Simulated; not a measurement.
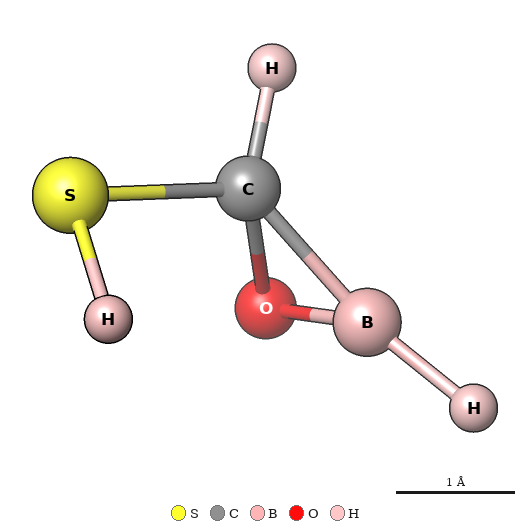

Depth is shown by fading: the farther an atom, the more it takes the colour of the background. The computed structure is the end point of a PBE-D4/def2-SVP optimisation. No frequency run is at hand to confirm it as a minimum. Masses are those of the most abundant isotopes; constants are for the rigid equilibrium geometry.

Classify the rotor and give the rotational constants (MHz).

An asymmetric top (C1): A = 20674, B = 3790, C = 3621 MHz. Ray's parameter κ is −0.98, close to the prolate limit.

Cost: the run behind this (7 atoms in its input) took 14 s (wall time) on 2 threads of Intel Xeon 6975P-C. The host was shared, so the time is rough. The program was a development build.
